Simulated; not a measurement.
## Molecular dynamics, with input and output: CH7F2Si16 (part 1 of 3)

System: CH7F2Si16 (slab, 26 atoms in the cell).
Method: DFT PBE-D3(BJ), scalar-relativistic, plane waves, PAW, PAW set soft_1, spin-polarised.

The input holds or restrains some coordinates. It belongs to a series of runs on one base structure; here: dynamics from the last frame of the run before.

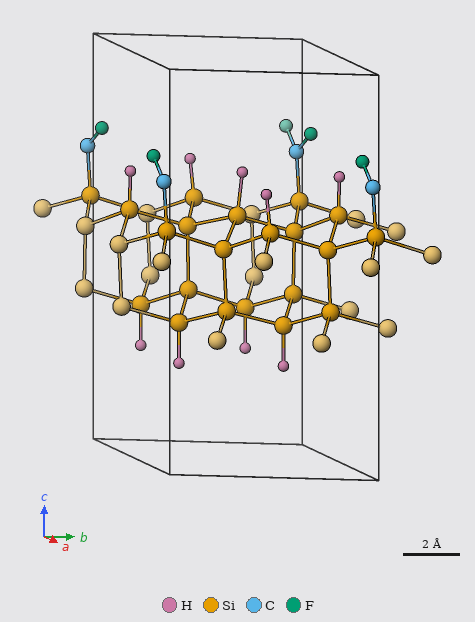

**Figure 1.** The input geometry (ball-and-stick view of the cell of the calculation, with the vacuum cut short, seen slightly off an axis; neighbours outside the cell are drawn fainter). An atom can appear more than once, as a periodic image.

### Key numbers

| quantity | value |
| --- | --- |
| outcome | finished |
| mean temperature over the second half | 742 K |
| trajectory | 110 steps, 55 fs |
| ensemble | nvt_langevin |
| temperature in the input | 750.0 K |
| time step | 0.5 fs |
| electrons treated | 89 |
| potential energy (free energy of the electrons) (last step) | −12149.8465 eV |
| Fermi energy (last step) | −0.543 eV |
| net moment of the cell (last step) | 1.00 μB |
| integrated absolute moment (last step) | 1.09 μB |
| largest force (length of the vector) (last step), held atoms and coordinates included | 2.313 eV/Å |
| hardware | 2 threads of Arm Neoverse V2, 24 GiB of memory available, shared host |
| wall time | 28 min (CPU time 55 min) |
| peak memory | 1.7 GiB |

The input asks for low accuracy. So short a trajectory is not equilibrated.

### Input file
```yaml
accuracy: low
crystal:
  lattice:
    - [7.67918, 0.0, 0.0]
    - [3.83959, 6.650365, 0.0]
    - [0.0, 0.0, 19.868765]
  atoms:
    - { symbol: H, position: [0.1666667, 0.1666667, 0.0503303] }
    - { symbol: H, position: [0.6666667, 0.1666667, 0.0503303] }
    - { symbol: H, position: [0.1666667, 0.6666667, 0.0503303] }
    - { symbol: H, position: [0.6666667, 0.6666667, 0.0503303] }
    - { symbol: Si, position: [0.1666667, 0.1666667, 0.1258256] }
    - { symbol: Si, position: [0.6666667, 0.1666667, 0.1258256] }
    - { symbol: Si, position: [0.1666667, 0.6666667, 0.1258256] }
    - { symbol: Si, position: [0.6666667, 0.6666667, 0.1258256] }
    - { symbol: Si, position: [-0.17360787, 0.33598557, 0.15949496] }
    - { symbol: Si, position: [0.33414787, 0.33361825, 0.16648043] }
    - { symbol: Si, position: [-0.16913192, 0.83187018, 0.16290443] }
    - { symbol: Si, position: [0.33433116, 0.83459763, 0.16373478] }
    - { symbol: Si, position: [-0.16372275, 0.31763608, 0.27513046] }
    - { symbol: Si, position: [0.35386268, 0.32179145, 0.28664594] }
    - { symbol: Si, position: [-0.15005936, 0.81243821, 0.27965591] }
    - { symbol: Si, position: [0.349502, 0.83476371, 0.28078308] }
    - { symbol: Si, position: [0.0165829, -0.01913422, 0.31668321] }
    - { symbol: Si, position: [0.52570135, -0.01866861, 0.32453833] }
    - { symbol: Si, position: [0.00417987, 0.4807343, 0.31747267] }
    - { symbol: Si, position: [0.51401181, 0.50175585, 0.31809355] }
    - { symbol: H, position: [0.5238473, -0.01336054, 0.39594791] }
    - { symbol: H, position: [-0.03053226, 0.47458978, 0.38739805] }
    - { symbol: H, position: [0.50454551, 0.52929537, 0.39852369] }
    - { symbol: C, position: [0.03752306, 0.95907109, 0.41038907], spin: 1.0 }
    - { symbol: F, position: [-0.12912934, 0.97001263, 0.44713821] }
    - { symbol: F, position: [0.15850887, 0.9834668, 0.45149849] }
magnetization:
  spin_polarized: true
basis:
  ecutwfc: 420.0
kpoints:
  mp_grid: { grid: [2, 2, 1] }
hamiltonian:
  xc: pbe
  dispersion: d3bj
  pseudopotentials: { kind: paw, paw: { folder: soft_1 } }
scf:
  occupations: { method: fermi_dirac, width: 0.05 }
  lower_state_search: "off"
md:
  timestep: 0.5
  n_steps: 110
  ensemble: nvt_langevin
  temperature: 750.0
  initial_velocities: maxwell_boltzmann
  seed: 948145
  friction: 0.02
  constraints: [{ sites: [0, 1, 2, 3, 4, 5, 6, 7] }]
```

Launch command:
```bash
dft run input.yaml --threads 2 --pin off --max-ram 5120MiB --backend cpu --events-out ev --progress --plain --runs-dir out
```

### What the program printed
```
Warning: md: disabling space-group detection — thermal motion breaks the input geometry's symmetry, so no spatial operation reduces the k-mesh or symmetrises the density; time reversal is kept, so that k and −k are solved as one point where they differ and the mesh holds both, and exact exchange and, on two spinor components, a DFT+U term hold to it where the run has them: on two components no moment then forms, and a state that bears one, which a typed moment (crystal.atoms[].spin; refused beside efield: under a hybrid functional) reaches, can lie lower, under hf by electronvolts; crystal.symmetry.detect: false (a key that needs symmetry detection or time reversal refuses this as the deck is read) with time_reversal: false beside it drops time reversal too
Engine: dft, aarch64-unknown-linux-gnu
Pseudopotentials: kind: paw
Pseudopotential: H, paw, valence charge 1, recommended cutoff 420 eV (normal), [file]
Pseudopotential: Si, paw, valence charge 4, recommended cutoff 420 eV (normal), [file]
Pseudopotential: C, paw, valence charge 4, recommended cutoff 420 eV (normal), [file]
Pseudopotential: F, paw, valence charge 7, recommended cutoff 420 eV (normal), [file]
Functional definition: PBE
  parameter kappa = 0.804
  parameter beta = 0.06672455060314922
  exchange = pbe_x(kappa = kappa, mu = beta*pi^2/3)
  correlation = pbe_c(beta = beta)
Crystal: 26 atoms, lattice volume = 1014.685 Å³
Basis set: ecut = 420 eV, 19789 PW (Γ), exchange–correlation on 108×108×270 points (8 copies of the dense FFT grid, shifted against one another)
Bands: 71, of which v1, the nominal top of the filled ones, is band 45 counted from 1 (44 counted from 0)
Symmetry: 1 space group operations
k-points: 4
Non-local potential: H, projectors of the file, l = 0: 2, l = 1: 1
Non-local potential: Si, projectors of the file, l = 0: 2, l = 1: 2, l = 2: 1
Non-local potential: C, projectors of the file, l = 0: 2, l = 1: 2, l = 2: 1
Non-local potential: F, projectors of the file, l = 0: 2, l = 1: 2, l = 2: 1
PAW form: soft (Blöchl's): semilocal exchange-correlation on the pseudo side does not see the compensation charge
PAW one-centre angular grid: H, 110 points (default); XC on 64 Gauss nodes
PAW one-centre angular grid: Si, 110 points (default); XC on 64 Gauss nodes
PAW one-centre angular grid: C, 110 points (default); XC on 64 Gauss nodes
PAW one-centre angular grid: F, 110 points (default); XC on 64 Gauss nodes
Initial density: superposition of atomic densities (neutral atoms: chi_scale 0, normalization atom)
Starting moments: Σ|m| = 1 μB on 1 of 26 sites
Initial wavefunctions: pseudopotential atomic-orbital guess
Functional: x = pbe(κ = 0.804, μ = 0.2195149727645171), c = pbe(β = 0.06672455060314922)
SCF iter   1: F=—  HF=-12154.877447 eV  |F-HF|=—  |Δ(HF+E_count)|=         —  Δρ=2.19e-2 (↑2.19e-2 ↓2.09e-2)  dr2=1.45e1  dr2_m=1.55e-1  M=0.996 μB ∫|m|=1.050 μB  β_m=0.30  ethr=3.10e-3  ⟨swp⟩=10.9  Hψ=3953  notcnv=0  defer=71
preconditioner: auto → Resta (q_TF=auto, 1.819 Å⁻¹)  ε∞=2.3  [insulator: Δε(μ)=0.556 eV  Ē_g=9.290 eV  σ=0.050 eV  W_gap=0.99  n_scr=94 (ndim 8)  ℏωp=10.7 eV  f_vac=0.507  D(μ)=0.09/eV (n_scr^D=0)  ε∞_Penn≈2.3  vacuum switching on, ρ_ref=6.3e-3 e/Å³]
spin=Collinear: Resta preconditioning applied to the charge; magnetization (m = ρ↑ − ρ↓) channel mixes plain (no charge-response kernel on spin).
SCF iter   2: F=—  HF=-12152.591952 eV  |F-HF|=—  |Δ(HF+E_count)|=    2.29e0  Δρ=1.47e-2 (↑1.47e-2 ↓1.41e-2)  dr2=6.72e0  dr2_m=9.11e-2  M=0.999 μB ∫|m|=1.052 μB  β_m=0.30  ethr=3.10e-3  ⟨swp⟩=2.8  Hψ=1069  notcnv=0  defer=126
SCF iter   3: F=—  HF=-12150.692061 eV  |F-HF|=—  |Δ(HF+E_count)|=    1.90e0  Δρ=3.63e-3 (↑3.24e-3 ↓3.63e-3)  dr2=2.45e-1  dr2_m=5.14e-2  M=1.000 μB ∫|m|=1.055 μB  β_m=0.30  ethr=3.10e-3  ⟨swp⟩=3.0  Hψ=901  notcnv=0  defer=126
SCF iter   4: F=—  HF=-12150.710465 eV  |F-HF|=—  |Δ(HF+E_count)|=   1.84e-2  Δρ=2.20e-3 (↑2.20e-3 ↓1.99e-3)  dr2=4.25e-2  dr2_m=2.91e-2  M=1.000 μB ∫|m|=1.060 μB  β_m=1.00  ethr=2.76e-4  ⟨swp⟩=3.1  Hψ=1076  notcnv=0  defer=138
SCF iter   5: F=—  HF=-12150.760528 eV  |F-HF|=—  |Δ(HF+E_count)|=   5.01e-2  Δρ=6.47e-4 (↑6.47e-4 ↓5.91e-4)  dr2=6.76e-3  dr2_m=1.33e-3  M=1.000 μB ∫|m|=1.078 μB  β_m=0.30  ethr=4.78e-5  ⟨swp⟩=2.5  Hψ=880  notcnv=0  defer=138
SCF iter   6: F=—  HF=-12150.767242 eV  |F-HF|=—  |Δ(HF+E_count)|=   6.71e-3  Δρ=3.50e-4 (↑3.35e-4 ↓3.50e-4)  dr2=1.13e-3  dr2_m=8.11e-4  M=1.000 μB ∫|m|=1.079 μB  β_m=0.30  ethr=7.60e-6  ⟨swp⟩=2.0  Hψ=721  notcnv=0  defer=138
Mixer restart at iter 6: flushing history
spin-set hold released at iteration 6 (site moments contracting): the magnetisation degrees of freedom join the quasi-Newton model from the next iteration; the mixer history was flushed
SCF iter   7: F=—  HF=-12150.768987 eV  |F-HF|=—  |Δ(HF+E_count)|=   1.75e-3  Δρ=2.65e-4 (↑2.65e-4 ↓2.64e-4)  dr2=5.59e-4  dr2_m=5.06e-4  M=1.000 μB ∫|m|=1.080 μB  β_m=0.65  ethr=1.27e-6  ⟨swp⟩=2.0  Hψ=693  notcnv=0  defer=138
SCF iter   8: F=—  HF=-12150.771231 eV  |F-HF|=—  |Δ(HF+E_count)|=   2.24e-3  Δρ=7.96e-5 (↑3.37e-5 ↓7.96e-5)  dr2=8.66e-5  dr2_m=1.84e-5  M=1.000 μB ∫|m|=1.083 μB  β_m=0.62  ethr=6.28e-7  ⟨swp⟩=2.5  Hψ=812  notcnv=0  defer=138
SCF iter   9: F=—  HF=-12150.771568 eV  |F-HF|=—  |Δ(HF+E_count)|=   3.37e-4  Δρ=3.00e-5 (↑3.00e-5 ↓1.11e-5)  dr2=9.44e-6  dr2_m=2.87e-6  M=1.000 μB ∫|m|=1.084 μB  β_m=0.66  ethr=9.73e-8  ⟨swp⟩=2.0  Hψ=899  notcnv=0  defer=138
SCF iter  10: F=—  HF=-12150.771571 eV  |F-HF|=—  |Δ(HF+E_count)|=   3.68e-6  Δρ=1.08e-5 (↑4.50e-6 ↓1.08e-5)  dr2=1.94e-6  dr2_m=3.87e-7  M=1.000 μB ∫|m|=1.084 μB  β_m=0.65  ethr=1.06e-8  ⟨swp⟩=2.0  Hψ=782  notcnv=0  defer=138
SCF iter  11: F=—  HF=-12150.771572 eV  |F-HF|=—  |Δ(HF+E_count)|=   5.30e-7  Δρ=2.84e-6 (↑2.84e-6 ↓1.71e-6)  dr2=3.99e-7  dr2_m=2.54e-8  M=1.000 μB ∫|m|=1.084 μB  β_m=0.60  ethr=2.18e-9  ⟨swp⟩=2.0  Hψ=778  notcnv=0  defer=138
iter 12 did not close the SCF: its close was put off for a magnetic moment that had not settled (scf_convergence_deferred on its scf_iter line)
SCF iter  12: F=-12150.771572 eV  HF=-12150.771572 eV  |F-HF|=1.91e-9  |Δ(HF+E_count)|=   4.15e-9  Δρ=1.15e-6 (↑1.15e-6 ↓7.45e-7)  dr2=1.99e-8  dr2_m=5.40e-9  M=1.000 μB ∫|m|=1.084 μB  β_m=0.64  ethr=1.12e-10  ⟨swp⟩=5.0  Hψ=1672  notcnv=0
iter 13 did not close the SCF: its close was put off for a magnetic moment that had not settled (scf_convergence_deferred on its scf_iter line)
SCF iter  13: F=-12150.771572 eV  HF=-12150.771572 eV  |F-HF|=1.73e-9  |Δ(HF+E_count)|=   9.50e-9  Δρ=4.77e-7 (↑4.33e-7 ↓4.77e-7)  dr2=5.19e-9  dr2_m=1.19e-9  M=1.000 μB ∫|m|=1.084 μB  β_m=0.64  ethr=2.24e-11  ⟨swp⟩=2.1  Hψ=1642  notcnv=0
SCF iter  14: F=-12150.771572 eV  HF=-12150.771572 eV  |F-HF|=3.82e-11  |Δ(HF+E_count)|=   1.59e-9  Δρ=1.93e-7 (↑1.93e-7 ↓1.46e-7)  dr2=5.12e-10  dr2_m=1.74e-10  M=1.000 μB ∫|m|=1.084 μB  ethr=5.83e-12  ⟨swp⟩=1.1  Hψ=1383  notcnv=0
SCF 1 converged in 14 iterations: F = -12150.771572 eV  dr2 = 5.12e-10
  greatest PAW one-centre occupation: 0.933 electrons in one spin orbital (limit 2), on the F atom at site 25 (counted from 0), in its partial waves of l = 0
md step     0: t =     0.00 fs  T =   750.0 K  F+E_penalty+E_count = -12150.77157188 eV  E_kin = 1.745010 eV  (14 SCF iters)
Initial density: handed on by an earlier stage of this run
Starting moments: Σ|m| = 1 μB on 1 of 26 sites; this step starts from the density that it was given
Initial wavefunctions: those handed on with the density
iter 1 solved again at ethr=2.55e-6 eV; its pass at ethr=3.10e-3 eV (dr2=2.27e-3 eV) is discarded
SCF iter   1: F=—  HF=-12150.755584 eV  |F-HF|=—  |Δ(HF+E_count)|=         —  Δρ=3.72e-4 (↑3.72e-4 ↓3.56e-4)  dr2=2.58e-3  dr2_m=1.43e-4  M=1.000 μB ∫|m|=1.084 μB  β_m=0.30  ethr=2.55e-6  ⟨swp⟩=5.8  Hψ=2815  notcnv=0
preconditioner: auto → Resta (q_TF=auto, 1.819 Å⁻¹)  ε∞=2.4  [insulator: Δε(μ)=0.952 eV  Ē_g=9.005 eV  σ=0.050 eV  W_gap=1.00  n_scr=94 (ndim 8)  ℏωp=10.7 eV  f_vac=0.538  D(μ)=0.00/eV (n_scr^D=0)  ε∞_Penn≈2.4  vacuum switching on, ρ_ref=5.9e-3 e/Å³]
[...]
spin=Collinear: Resta preconditioning applied to the charge; magnetization (m = ρ↑ − ρ↓) channel mixes plain (no charge-response kernel on spin).
md step     1: t =     0.50 fs  T =   737.5 K  F+E_penalty+E_count = -12150.75526614 eV  E_kin = 1.715989 eV  (8 SCF iters, 3 dispersion substeps)
[... from here on the SCF iterations and repeated set-up lines of each step are left out, up to the last step ...]
md step     2: t =     1.00 fs  T =   748.2 K  F+E_penalty+E_count = -12150.75830100 eV  E_kin = 1.740723 eV  (8 SCF iters, 3 dispersion substeps)
md step     3: t =     1.50 fs  T =   745.8 K  F+E_penalty+E_count = -12150.77506773 eV  E_kin = 1.735258 eV  (8 SCF iters, 3 dispersion substeps)
md step     4: t =     2.00 fs  T =   762.6 K  F+E_penalty+E_count = -12150.80024591 eV  E_kin = 1.774328 eV  (8 SCF iters, 3 dispersion substeps)
md step     5: t =     2.50 fs  T =   791.3 K  F+E_penalty+E_count = -12150.82766572 eV  E_kin = 1.841029 eV  (8 SCF iters, 3 dispersion substeps)
md step     6: t =     3.00 fs  T =   819.6 K  F+E_penalty+E_count = -12150.85143418 eV  E_kin = 1.906881 eV  (8 SCF iters, 3 dispersion substeps)
md step     7: t =     3.50 fs  T =   900.2 K  F+E_penalty+E_count = -12150.86381489 eV  E_kin = 2.094419 eV  (8 SCF iters, 3 dispersion substeps)
md step     8: t =     4.00 fs  T =   910.9 K  F+E_penalty+E_count = -12150.86282185 eV  E_kin = 2.119280 eV  (8 SCF iters, 3 dispersion substeps)
md step     9: t =     4.50 fs  T =   886.8 K  F+E_penalty+E_count = -12150.85170055 eV  E_kin = 2.063244 eV  (8 SCF iters, 3 dispersion substeps)
md step    10: t =     5.00 fs  T =   892.8 K  F+E_penalty+E_count = -12150.83127363 eV  E_kin = 2.077233 eV  (8 SCF iters, 3 dispersion substeps)
md step    11: t =     5.50 fs  T =   886.6 K  F+E_penalty+E_count = -12150.79790331 eV  E_kin = 2.062763 eV  (8 SCF iters, 3 dispersion substeps)
md step    12: t =     6.00 fs  T =   853.4 K  F+E_penalty+E_count = -12150.75144851 eV  E_kin = 1.985546 eV  (8 SCF iters, 3 dispersion substeps)
md step    13: t =     6.50 fs  T =   840.7 K  F+E_penalty+E_count = -12150.69363814 eV  E_kin = 1.956034 eV  (8 SCF iters, 3 dispersion substeps)
md step    14: t =     7.00 fs  T =   741.8 K  F+E_penalty+E_count = -12150.63135455 eV  E_kin = 1.725872 eV  (8 SCF iters, 3 dispersion substeps)
md step    15: t =     7.50 fs  T =   751.6 K  F+E_penalty+E_count = -12150.57337832 eV  E_kin = 1.748781 eV  (8 SCF iters, 3 dispersion substeps)
md step    16: t =     8.00 fs  T =   734.5 K  F+E_penalty+E_count = -12150.52377198 eV  E_kin = 1.708965 eV  (8 SCF iters, 3 dispersion substeps)
md step    17: t =     8.50 fs  T =   763.5 K  F+E_penalty+E_count = -12150.48383709 eV  E_kin = 1.776376 eV  (8 SCF iters, 3 dispersion substeps)
```
